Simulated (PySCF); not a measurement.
# C$_{10}$H$_{10}$Cl$_{4}$N$_{2}$Si: geometry relaxation (part 1 of 2)

- system: C$_{10}$H$_{10}$Cl$_{4}$N$_{2}$Si (trans-Si(py)2Cl4)
- method: PBE0-D3(BJ)/def2-SVP geometry optimisation, gas phase (PySCF 2.14.0)

It belongs to a series of runs on one base structure; here: trans, py.

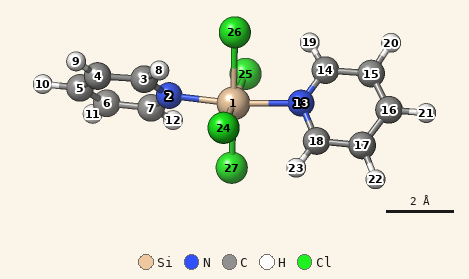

**Figure 1.** The structure as given in the input (ball-and-stick view, seen at a tilt; atoms are numbered from 1 in the order of the input).

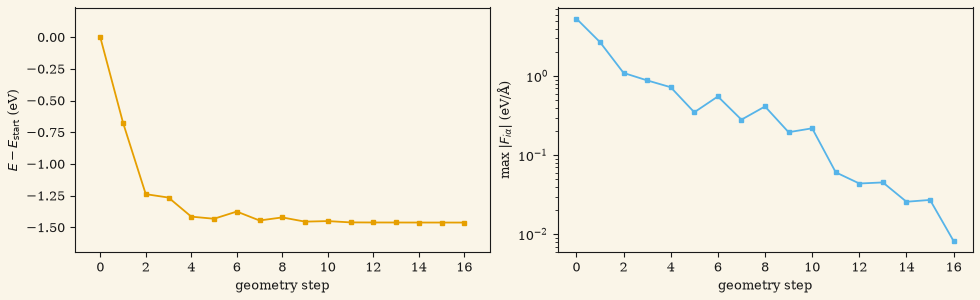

**Figure 2.** Progress of the relaxation, step by step (steps are counted from 0).

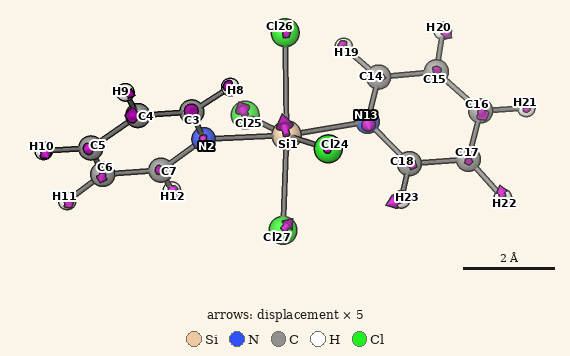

**Figure 3.** The starting structure with the displacements as pink arrows, magnified 5 times (ball-and-stick view, seen at a tilt). The two geometries are laid on each other by the best rigid fit. After 16 geometry steps the energy has fallen by 1.462 eV. The largest force component goes from 5.4 to 0.0082 eV/Å. Si1 moves most after the best rigid fit: 0.12 Å. By element the largest moves are Si 0.12 Å, C 0.09 Å, Cl 0.09 Å, H 0.08 Å, N 0.08 Å. Among the contacts that change: Si1–Cl26 2.293 → 2.187 Å, Si1–Cl24 2.095 → 2.186 Å, N13–C14 1.267 → 1.339 Å, C4–C5 1.463 → 1.392 Å. Among the angles that change: C3–C4–H9 129.5° → 119.4°, C4–C3–H8 112.9° → 122.5°, N2–Si1–N13 171.8° → 180.0°. (Atoms are counted from 1 in the order of the input.)

The input and output of the run follow.

Input file:
```
{"job": {"xc": "PBE0", "basis": "def2-SVP", "d3": "d3bj", "grid": 1, "maxiter": 40, "shake": 0.03, "kind": "geom"}, "charge": 0, "multiplicity": 1}
Si     0.067190    -0.091160     0.012980
N     -0.021600    -0.027320     1.993490
C      0.777810     0.752240     2.644280
C      0.951470     0.810360     4.040240
C     -0.053130    -0.004050     4.724300
C     -0.928630    -0.776520     4.035310
C     -0.834280    -0.782510     2.662790
H      1.562690     1.372400     2.066790
H      1.547610     1.462900     4.615400
H     -0.071200     0.023390     5.865120
H     -1.658930    -1.432580     4.568610
H     -1.504750    -1.385280     2.087370
N     -0.071660     0.023670    -2.028220
C     -0.788000     0.867380    -2.643920
C     -0.769560     0.871860    -4.044790
C      0.030600     0.055270    -4.733920
C      0.815530    -0.856080    -4.053650
C      0.744490    -0.847080    -2.649310
H     -1.343290     1.508540    -2.065880
H     -1.453530     1.647930    -4.532280
H     -0.007870     0.024580    -5.864830
H      1.462080    -1.665400    -4.579280
H      1.383530    -1.511780    -2.140760
Cl     2.162130    -0.093660    -0.018870
Cl    -2.118580     0.042570    -0.007170
Cl     0.064330     2.202130     0.012490
Cl    -0.097020    -2.237380     0.054130
```

The first line tells a small driver script what to run in PySCF; the rest is the geometry in Å.

Launch command:
```bash
OMP_NUM_THREADS=2 python <driver script> task.json out
```

Log:
```
step   0  E = -2624.75266027  max force = 0.104057
step   1  E = -2624.77743280  max force = 0.052524
step   2  E = -2624.79815749  max force = 0.021404
step   3  E = -2624.79914671  max force = 0.017219
step   4  E = -2624.80467288  max force = 0.014104
step   5  E = -2624.80528673  max force = 0.006798
step   6  E = -2624.80319868  max force = 0.010777
step   7  E = -2624.80578667  max force = 0.005481
step   8  E = -2624.80489791  max force = 0.008055
step   9  E = -2624.80612197  max force = 0.003803
step  10  E = -2624.80596284  max force = 0.004262
step  11  E = -2624.80634077  max force = 0.001181
step  12  E = -2624.80636449  max force = 0.000854
step  13  E = -2624.80637154  max force = 0.000880
step  14  E = -2624.80638349  max force = 0.000502
step  15  E = -2624.80638478  max force = 0.000529
step  16  E = -2624.80638905  max force = 0.000160
optimisation converged
```

Trajectory as extended XYZ (Å, eV, eV/Å), 17 frames, from step=0 to step=16:
```
27
Properties=species:S:1:pos:R:3:forces:R:3 step=0 energy=-71423.15785
Si    0.0672   -0.0912    0.0130   -1.8111   1.4597  -0.4058
N    -0.0216   -0.0273    1.9935    0.3255  -0.0978  -1.5205
C     0.7778    0.7522    2.6443    5.3508   3.5125   1.4169
C     0.9515    0.8104    4.0402   -4.7587  -2.9665  -0.6236
C    -0.0531   -0.0040    4.7243    2.8027   2.2709   2.1243
C    -0.9286   -0.7765    4.0353   -0.9115  -1.1995   0.3843
C    -0.8343   -0.7825    2.6628   -2.0163  -1.3079   0.5808
H     1.5627    1.3724    2.0668   -1.6718  -0.9780   0.3795
H     1.5476    1.4629    4.6154    1.1601   0.8721   0.2401
H    -0.0712    0.0234    5.8651   -0.0309  -0.1040  -1.4253
H    -1.6589   -1.4326    4.5686    0.4854   0.5416  -0.5693
H    -1.5048   -1.3853    2.0874   -0.4183  -0.5272  -0.5301
N    -0.0717    0.0237   -2.0282    3.4634  -3.3691   3.2566
C    -0.7880    0.8674   -2.6439   -0.2373   0.1654  -3.6648
C    -0.7696    0.8719   -4.0448   -2.9087   3.6075   0.7658
C     0.0306    0.0553   -4.7339    0.7521  -1.6071  -3.1914
C     0.8155   -0.8561   -4.0537    1.2155  -1.8748   0.6882
C     0.7445   -0.8471   -2.6493   -0.6009   0.8989  -3.0203
H    -1.3433    1.5085   -2.0659   -1.6576   1.8002   1.4351
H    -1.4535    1.6479   -4.5323    1.0049  -1.1661   0.4039
H    -0.0079    0.0246   -5.8648    0.1536   0.2100   1.2021
H     1.4621   -1.6654   -4.5793   -1.0549   1.6037   0.8757
H     1.3835   -1.5118   -2.1408    0.4830  -0.7713   1.3591
Cl    2.1621   -0.0937   -0.0189    0.7370  -0.1508  -0.0460
Cl   -2.1186    0.0426   -0.0072   -0.3529  -0.0470   0.0706
Cl    0.0643    2.2021    0.0125    0.1882  -0.5759   0.0285
Cl   -0.0970   -2.2374    0.0541    0.3086  -0.1996  -0.2145
27
Properties=species:S:1:pos:R:3:forces:R:3 step=1 energy=-71423.83194
Si    0.0640   -0.1371    0.0071   -1.2411   0.8845  -0.0939
N    -0.0102   -0.0198    2.0120    0.0427  -0.6823  -1.7582
C     0.8404    0.8237    2.6009   -1.0106  -1.5931   1.8457
C     0.7632    0.7821    3.9834    1.9393   2.3666   2.2403
C    -0.0659    0.0654    4.8525    0.1029  -0.0252  -2.7009
C    -0.9076   -0.7319    4.0985   -1.1184  -1.1554   0.7033
C    -0.8644   -0.7791    2.7061    0.3315   0.4408   0.3530
H     1.5693    1.4101    2.0389   -0.2838  -0.1140  -0.0490
H     1.4263    1.4623    4.5141    0.4646   0.2633  -0.1040
H    -0.0358    0.1356    5.9440   -0.0016   0.0004  -0.2385
H    -1.6237   -1.3794    4.6031   -0.2170  -0.1466  -0.0791
H    -1.5392   -1.4186    2.1336    0.1204   0.0407  -0.0615
N     0.0187   -0.0759   -2.0284    0.7764  -0.4111   0.8317
C    -0.7229    0.8094   -2.6670   -1.0793   1.2675  -0.1260
C    -0.8107    0.9639   -4.0597    0.6815  -0.6247   1.1509
C    -0.0053    0.0932   -4.7699    0.0354  -0.3677  -0.4096
C     0.7855   -0.8441   -4.0883    0.1697  -0.3651  -0.2385
C     0.8011   -0.9293   -2.7050   -0.4228   0.6795  -1.0143
H    -1.2989    1.4647   -2.0116   -0.0438   0.0059   0.0624
H    -1.4532    1.7312   -4.4955    0.0602  -0.1061  -0.0094
H    -0.0118    0.1042   -5.8629    0.1259  -0.0132  -0.0182
H     1.3928   -1.5602   -4.6378    0.1075   0.0158  -0.2053
H     1.4304   -1.6366   -2.1669   -0.1393   0.0434   0.1843
Cl    2.1864   -0.1832   -0.0130    0.5663   0.0266   0.0442
Cl   -2.1391   -0.0180   -0.0441    0.0824  -0.1235   0.0715
Cl    0.0917    2.1161    0.1417    0.0072  -0.2241  -0.6605
Cl   -0.0335   -2.2942   -0.0653   -0.0560  -0.0830   0.2797
27
Properties=species:S:1:pos:R:3:forces:R:3 step=2 energy=-71424.39589
Si    0.0546   -0.0685    0.0081   -0.8823   0.8659  -0.2744
N     0.0070    0.0034    2.0197    0.1585   0.2659  -0.3607
C     0.8431    0.8167    2.6952   -0.6647  -1.0993   0.2366
C     0.8275    0.7945    4.0759    0.5721   0.9913   0.9530
C    -0.0506    0.0072    4.8088   -0.2268  -0.2571  -1.1006
C    -0.9175   -0.7952    4.0678   -0.0093  -0.1880   0.0212
C    -0.8585   -0.7880    2.6742    0.1106   0.4081   0.4249
H     1.5545    1.4093    2.1375    0.0341   0.2242  -0.3834
H     1.4949    1.4640    4.6321    0.0753  -0.0861  -0.2486
H    -0.0465    0.0250    5.8941   -0.0568  -0.0386   0.2001
H    -1.6315   -1.4546    4.5563   -0.1280  -0.0704   0.0388
H    -1.5250   -1.4048    2.0633    0.1626   0.1240   0.0420
N     0.0024   -0.0422   -2.0241    0.4049  -0.4742   0.2665
C    -0.7526    0.8485   -2.6664   -0.5530   0.4209  -0.3483
C    -0.8014    0.9301   -4.0639    0.6013  -0.5011   0.6907
C    -0.0026    0.0464   -4.7885   -0.0955  -0.1836   0.3141
C     0.7897   -0.8800   -4.0961   -0.3793   0.3002  -0.1474
C     0.7735   -0.8984   -2.7138   -0.1275   0.1668  -0.0135
H    -1.3386    1.5307   -2.0301    0.1873  -0.3310  -0.2275
H    -1.4332    1.6793   -4.5265   -0.1353   0.1172  -0.1728
H    -0.0169    0.0460   -5.8766    0.0540   0.0545  -0.1672
H     1.3963   -1.6061   -4.6180    0.2611  -0.1807  -0.2493
H     1.3968   -1.5915   -2.1411   -0.1850   0.0807   0.0670
Cl    2.1868   -0.1147   -0.0267    0.3959   0.0150   0.0964
Cl   -2.1496    0.0461   -0.0263    0.0961  -0.0971   0.1010
Cl    0.0908    2.1752   -0.1633    0.2418  -0.3432   0.6518
Cl   -0.0459   -2.2239    0.1488    0.0877  -0.1843  -0.4105
27
Properties=species:S:1:pos:R:3:forces:R:3 step=3 energy=-71424.42281
Si    0.0106   -0.0862    0.0114   -0.7633   0.8854  -0.0469
N    -0.0240   -0.0195    2.0208    0.1232  -0.3817   0.2155
C     0.8179    0.7919    2.6877    0.5075  -0.2307  -0.2784
C     0.8888    0.8439    4.0676   -0.6914  -0.1980  -0.0637
C    -0.0090    0.0363    4.7590   -0.1633  -0.1536   0.4151
C    -0.9095   -0.7929    4.0860    0.3748   0.2009  -0.2019
C    -0.8767   -0.8018    2.6957    0.0032   0.1295   0.2065
H     1.5056    1.3687    2.0783   -0.0193   0.1187  -0.2175
H     1.5716    1.5227    4.5927   -0.0463  -0.1888  -0.2414
H     0.0036    0.0584    5.8460   -0.0920  -0.0715   0.2451
H    -1.6112   -1.4410    4.6115    0.0032   0.0470   0.0582
H    -1.5513   -1.4216    2.1014    0.0930   0.0126  -0.0629
N    -0.0348   -0.0186   -2.0189    0.4444   0.0241   0.0827
C    -0.7795    0.8692   -2.6825   -0.0018   0.0497  -0.2291
C    -0.7655    0.9086   -4.0765    0.0371   0.1267   0.1758
C     0.0433    0.0312   -4.7968   -0.1362  -0.1520   0.2783
C     0.8183   -0.8874   -4.0874   -0.4265   0.3250   0.0059
C     0.7450   -0.8693   -2.7055    0.2915  -0.1551   0.2634
H    -1.3858    1.5565   -2.0790    0.1324  -0.1831  -0.0591
H    -1.3857    1.6518   -4.5699   -0.0916   0.0740  -0.1605
H     0.0489    0.0330   -5.8872    0.0083   0.1020  -0.0702
H     1.4451   -1.6223   -4.5851    0.1423  -0.0460  -0.0566
H     1.3486   -1.5537   -2.1044   -0.1117   0.0496   0.0069
Cl    2.1509   -0.1274   -0.0017    0.3633  -0.0519  -0.0210
Cl   -2.1918    0.0211   -0.0264    0.1709  -0.0492   0.0748
Cl    0.0611    2.1486    0.1913   -0.1057  -0.2071  -0.7166
Cl   -0.0871   -2.2458   -0.1076   -0.0461  -0.0764   0.3978
27
Properties=species:S:1:pos:R:3:forces:R:3 step=4 energy=-71424.57318
Si    0.0256   -0.0580    0.0087   -0.6586   0.7253  -0.1334
N    -0.0100   -0.0049    2.0172    0.0984  -0.0643   0.0477
C     0.8268    0.7971    2.6911    0.3660  -0.1666  -0.0331
C     0.8652    0.8195    4.0767   -0.4159   0.0054   0.0786
C    -0.0299    0.0108    4.7775    0.0615   0.0368   0.1132
C    -0.9150   -0.8032    4.0757    0.2248   0.0676  -0.1125
C    -0.8629   -0.7875    2.6881   -0.2096  -0.0251   0.0387
H     1.5202    1.3846    2.0891   -0.1048   0.0752  -0.0805
H     1.5458    1.4916    4.6048    0.0467  -0.0838  -0.1202
H    -0.0276    0.0200    5.8696   -0.0377  -0.0240   0.0291
H    -1.6248   -1.4600    4.5808    0.0010   0.0402   0.0026
H    -1.5303   -1.3984    2.0794    0.0378  -0.0210  -0.0377
N    -0.0150   -0.0264   -2.0187    0.3452  -0.1237   0.1916
C    -0.7658    0.8587   -2.6787   -0.1290   0.0983  -0.0883
C    -0.7803    0.9102   -4.0679    0.0303   0.1279   0.1195
C     0.0194    0.0296   -4.7878   -0.0698  -0.1766   0.0396
C     0.8018   -0.8864   -4.0862   -0.1138  -0.0134  -0.0567
C     0.7594   -0.8820   -2.7008    0.0597   0.0208   0.0001
H    -1.3601    1.5394   -2.0645    0.0323  -0.0789  -0.0030
H    -1.4087    1.6553   -4.5573   -0.0060  -0.0293  -0.0521
H     0.0143    0.0311   -5.8804    0.0336   0.0618   0.0022
H     1.4246   -1.6204   -4.6002    0.0432   0.0582   0.0031
H     1.3676   -1.5647   -2.1056   -0.0746  -0.0077   0.0417
Cl    2.1725   -0.1004   -0.0120    0.2796  -0.0645   0.0261
Cl   -2.1736    0.0456   -0.0170    0.1048  -0.0319   0.0438
Cl    0.0823    2.1757    0.0238    0.0058  -0.3355  -0.0754
Cl   -0.0742   -2.2228    0.0150    0.0489  -0.0710   0.0153
27
Properties=species:S:1:pos:R:3:forces:R:3 step=5 energy=-71424.58988
Si   -0.0032   -0.0457    0.0036   -0.3496   0.2679  -0.0722
N    -0.0281   -0.0289    2.0072   -0.0007   0.0456  -0.2536
C     0.8248    0.7719    2.6606   -0.1521  -0.0698   0.0275
C     0.8558    0.8271    4.0453    0.1228   0.1375   0.0726
C    -0.0134    0.0249    4.7754   -0.0033  -0.0319  -0.2828
C    -0.8847   -0.7994    4.0697   -0.3130  -0.2886   0.1603
C    -0.8804   -0.8108    2.6819    0.2710   0.3039   0.2192
H     1.4797    1.3732    2.0314    0.0319   0.0413   0.0196
H     1.5573    1.5036    4.5363    0.0162  -0.0207  -0.0119
H    -0.0094    0.0411    5.8671   -0.0313  -0.0145   0.0066
H    -1.5865   -1.4495    4.5912   -0.0448  -0.0338   0.0543
H    -1.5501   -1.4331    2.0862    0.0308   0.0251   0.0053
N    -0.0018   -0.0266   -2.0063    0.1092  -0.0131   0.1502
C    -0.7575    0.8668   -2.6554    0.0056  -0.0406  -0.1544
C    -0.7662    0.9245   -4.0415   -0.0002  -0.0095   0.0206
C     0.0230    0.0330   -4.7627    0.0453  -0.0170  -0.0189
C     0.8070   -0.8901   -4.0745   -0.1556   0.1409   0.0470
C     0.7662   -0.8851   -2.6887    0.0472  -0.0596   0.1037
H    -1.3548    1.5354   -2.0318    0.0450  -0.0537  -0.0570
H    -1.3891    1.6672   -4.5387   -0.0319   0.0196  -0.0411
H     0.0313    0.0582   -5.8539   -0.0096   0.0114  -0.0440
H     1.4406   -1.6067   -4.5945    0.0415  -0.0386  -0.0249
H     1.3530   -1.5776   -2.0825   -0.0073   0.0128  -0.0149
Cl    2.1576   -0.1212    0.0399    0.2405   0.0045  -0.1221
Cl   -2.1957    0.0585   -0.0565    0.0538  -0.1077   0.1655
Cl    0.0592    2.1589   -0.0110    0.0913  -0.0831   0.0961
Cl   -0.0871   -2.2155    0.0227   -0.0527  -0.1282  -0.0508
27
Properties=species:S:1:pos:R:3:forces:R:3 step=6 energy=-71424.53307
Si    0.0277    0.0039    0.0017   -0.0215  -0.0855  -0.0563
N     0.0129   -0.0012    2.0008    0.2924  -0.0303   0.0144
C     0.8570    0.7806    2.6866   -0.5200  -0.0652  -0.0353
C     0.8197    0.8171    4.0724    0.5542   0.1850  -0.0121
C    -0.0590   -0.0016    4.7675   -0.0908  -0.0837  -0.0417
C    -0.9092   -0.8272    4.0393   -0.0611   0.0957  -0.0535
C    -0.8540   -0.7865    2.6549    0.0692  -0.1857  -0.0683
H     1.5013    1.4149    2.0802    0.1881  -0.0052   0.0351
H     1.5249    1.4745    4.5811   -0.0449   0.0347   0.1262
H    -0.0877   -0.0023    5.8584    0.0293   0.0419   0.0379
H    -1.6280   -1.4845    4.5281   -0.0109  -0.0369   0.0071
H    -1.4985   -1.3976    2.0208    0.0079   0.0086   0.0950
N     0.0158   -0.0053   -1.9920   -0.4486   0.1505  -0.2031
C    -0.7503    0.8704   -2.6605   -0.0308  -0.0613   0.1680
C    -0.7839    0.9068   -4.0446    0.0254  -0.1855  -0.0817
C    -0.0122   -0.0091   -4.7565    0.1083   0.1803   0.0734
C     0.7789   -0.9117   -4.0526    0.0229   0.0690   0.0199
C     0.7687   -0.8811   -2.6657   -0.0644  -0.1286  -0.0252
H    -1.3446    1.5418   -2.0400   -0.0014   0.0326  -0.0181
H    -1.4158    1.6320   -4.5556   -0.0386   0.0584   0.0176
H    -0.0029    0.0067   -5.8476   -0.0378  -0.0562  -0.0465
H     1.4202   -1.6234   -4.5675    0.0261  -0.1235  -0.0375
H     1.3486   -1.5678   -2.0459    0.0335   0.0248  -0.1376
Cl    2.2034   -0.0909   -0.1468    0.1382   0.0735   0.5311
Cl   -2.1562    0.0941    0.0995   -0.0781   0.1078  -0.3908
Cl    0.1313    2.1755   -0.0090   -0.0205   0.1520   0.0765
Cl   -0.0604   -2.1739    0.0134   -0.0260  -0.1675   0.0056
27
Properties=species:S:1:pos:R:3:forces:R:3 step=7 energy=-71424.60349
Si    0.0131   -0.0275    0.0038   -0.2818   0.2566  -0.0772
N    -0.0081   -0.0089    2.0067    0.1501  -0.0373  -0.0698
C     0.8367    0.7837    2.6791   -0.1222  -0.0958  -0.0146
C     0.8452    0.8194    4.0653    0.1353   0.1379   0.0405
C    -0.0335    0.0082    4.7749    0.0001  -0.0167  -0.1136
C    -0.8998   -0.8119    4.0591   -0.1011  -0.0796   0.0217
C    -0.8647   -0.7942    2.6725    0.0628   0.0372   0.0573
H     1.4992    1.3941    2.0662    0.0481   0.0294   0.0048
H     1.5409    1.4891    4.5723    0.0172  -0.0146   0.0206
H    -0.0418    0.0133    5.8668   -0.0078   0.0077   0.0118
H    -1.6094   -1.4687    4.5629   -0.0187  -0.0115   0.0168
H    -1.5249   -1.4080    2.0581    0.0216   0.0027   0.0284
N    -0.0011   -0.0184   -2.0040   -0.0771   0.0485   0.0197
C    -0.7575    0.8665   -2.6662   -0.0310  -0.0368   0.0067
C    -0.7747    0.9139   -4.0522    0.0156  -0.0270   0.0044
C     0.0115    0.0149   -4.7670    0.0310   0.0124   0.0056
C     0.7956   -0.8984   -4.0674   -0.0672   0.0507   0.0222
C     0.7637   -0.8833   -2.6810    0.0110  -0.0661   0.0041
H    -1.3521    1.5405   -2.0480    0.0041  -0.0132  -0.0099
H    -1.4000    1.6517   -4.5550   -0.0242   0.0118  -0.0133
H     0.0174    0.0285   -5.8589   -0.0044   0.0006  -0.0249
H     1.4284   -1.6201   -4.5826    0.0334  -0.0348  -0.0165
H     1.3525   -1.5702   -2.0709   -0.0080   0.0069  -0.0468
Cl    2.1791   -0.1036   -0.0578    0.1610   0.0468   0.2108
Cl   -2.1783    0.0721    0.0277    0.0252  -0.0239  -0.1224
Cl    0.0827    2.1714   -0.0010    0.0573  -0.0693   0.0386
Cl   -0.0730   -2.1998    0.0169   -0.0303  -0.1226  -0.0053
```

Timing: the PBE0-D3(BJ)/def2-SVP geometry optimisation behind this (27 atoms in its input) took 10 min (wall time) on 2 threads of Intel Xeon 6975P-C, with a peak memory of 3.2 GiB. The host was shared with other jobs.
